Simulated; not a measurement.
A series of calculations on SiNH$_{3}$S$_{2}$

### Relaxation

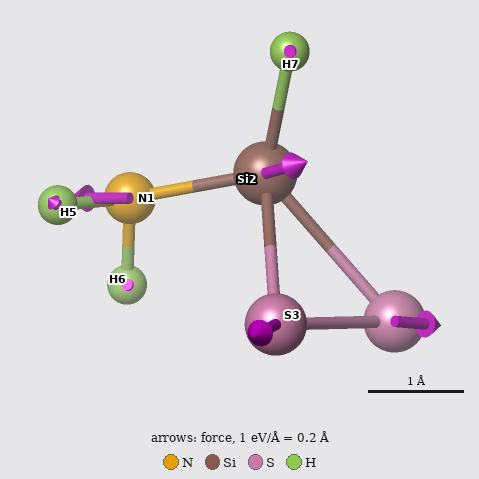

Starting geometry of SiNH$_{3}$S$_{2}$ with the computed forces as purple arrows. The picture is a ball-and-stick view, seen at a tilt.

The run was meant to prepare an end point of a later path (torsion) calculation, from a guessed geometry; whether the relaxed structure still is that end point isn't judged here.

Computed with RKS LDA/cc-pVDZ. Settings: no spin polarisation; force threshold 0.015 eV/Å; at most 40 steps.

Question: What follows when this structure is relaxed?

Answer: It isn't relaxed: the largest force vector, on the N atom, is 4.08 eV/Å. The final displacements have little in common with the starting forces (cosine between the two patterns 0.21). The energy falls by 25.1 kcal/mol in 8 geometry steps. Largest force component: 3.2 eV/Å at the start, 0.0092 eV/Å at the end. The largest move after the best rigid fit is that of an H atom, 0.75 Å. Largest moves by element: H 0.75 Å, S 0.50 Å, Si 0.38 Å, N 0.09 Å. Near-neighbour distances that change, for instance: S–S 2.003 → 2.210 Å, N–Si 1.619 → 1.714 Å, S–Si 2.073 → 2.116 Å, H–N 1.017 → 1.027 Å. Bond angles that change, for instance: N–Si–S 102.9° → 124.4°, N–Si–H 120.6° → 108.7°, S–Si–H 107.2° → 117.1°. The run took 18 s on 1 thread of Intel(R) Xeon(R) Processor @ 2.70GHz, with other jobs on the host, peak memory 0.14 GiB.

### Relaxation

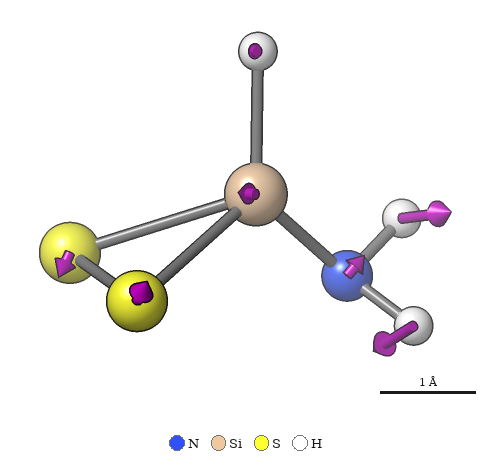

A relaxation of SiNH₃S₂. The starting structure is drawn; purple arrows show the displacements, at their true length. The two geometries are superimposed by the best rigid fit.

The picture is a ball-and-stick view, seen at a tilt.

The run was meant to prepare an end point of a later path (torsion) calculation, from a guessed geometry; whether the relaxed structure still is that end point isn't judged here.

Method: RKS LDA/cc-pVDZ.

Input file:
```yaml
crystal:
  periodic: [false, false, false]
  atoms:
    - { symbol: "N", position_ang: [-0.7471, 0.8391, -0.463] }
    - { symbol: Si, position_ang: [0.5155, -0.1736, -0.4672] }
    - { symbol: S, position_ang: [1.18201, -0.09711, -2.49398] }
    - { symbol: S, position_ang: [2.32224, 0.66902, -1.03589] }
    - { symbol: H, position_ang: [-0.6624, 1.5513, 0.2579] }
    - { symbol: H, position_ang: [-1.6173, 0.3643, -0.2018] }
    - { symbol: H, position_ang: [0.33335, -1.62508, -0.11267] }
basis:
  gaussian: { orbitals: cc-pVDZ }
hamiltonian:
  xc: lda
relax:
  f_tol: 0.015
  max_steps: 40
output:
  orbitals: {}
```

Launched with:
```bash
dft run input.yaml --threads 1 --pin off --max-ram 2048MiB --backend cpu --events-out ev --progress --plain --runs-dir out
```

Q: What happened in the run?

A: Over 9 geometry steps the energy falls by 1.078 eV. Largest force component: 3.2 eV/Å at the start, 0.0083 eV/Å at the end. H6 moves most after the best rigid fit: 0.85 Å. By element the largest moves are H 0.85 Å, S 0.37 Å, N 0.30 Å, Si 0.27 Å. Some distances before and after: S3–S4 2.003 → 2.210 Å, N1–Si2 1.619 → 1.714 Å, Si2–S4 2.073 → 2.138 Å, Si2–S3 2.135 → 2.117 Å. Bond angles that change, for instance: N1–Si2–S3 102.9° → 117.5°, S3–Si2–H7 107.2° → 120.4°, N1–Si2–H7 120.6° → 108.8°.

### Path

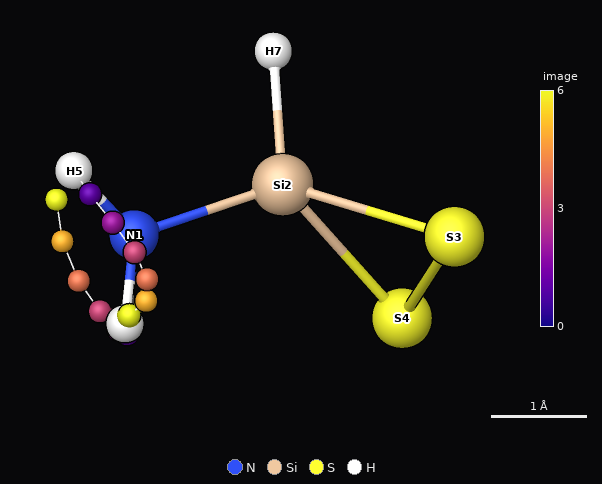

A search for the minimum-energy path of SiNH3S2 by the nudged elastic band. Images are numbered from 0 (start) to 6 (end). The start is drawn whole; smaller spheres mark the moving atoms (H) in the later images, joined by lines and coloured by the number of the image. A ball-and-stick model, seen at a tilt.

Computed with an electronic-structure code, RKS LDA/cc-pVDZ. Run with 5 movable images; climbing image; force threshold 0.05 eV/Å; iteration limit 60; starting path by image-dependent pair potential.

**What moves, how far, and at what cost in energy?**

The motion is a rotation about the N–Si bond by about 150°. No bond forms or breaks between the ends. Bond angles that change up to the highest image, for instance: Si–N–H 118.3° → 112.5°, Si–N–H 118.5° → 112.9°. The two ends have the same energy, and the highest point, image 3, lies 0.141 eV above the start. The band is converged. At the top, the vibrational analysis gives one imaginary mode (257i cm⁻¹), as a transition state must have.

The run took 50 s on 1 thread of Intel(R) Xeon(R) Processor @ 2.70GHz (shared host), peak memory 0.14 GiB.
